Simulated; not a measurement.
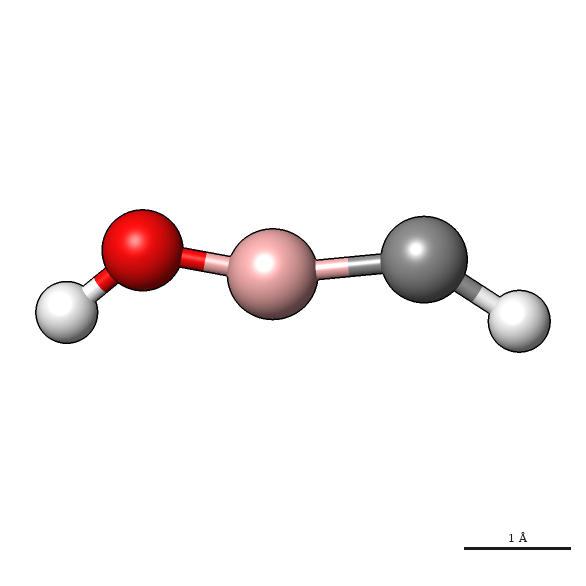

The picture comes from a calculation with the program.

Rendered structure (ball-and-stick style). Colours: carbon grey, boron pink, oxygen red, hydrogen white.

Charge +1, singlet.

### What is the molecular formula?

CH₂BO⁺, 5 atoms: 1 carbon, 2 hydrogen, 1 boron and 1 oxygen.

### How many bonds of each kind are drawn?

1 C–B, 1 B–O, 1 C–H, 1 O–H. Sticks follow a distance rule.

Timing: the PBE0-D4/def2-TZVP run behind this (5 atoms in its input) needed 14 s of wall time on 2 threads of Arm Neoverse V1. The host was shared, and the program was a development build.
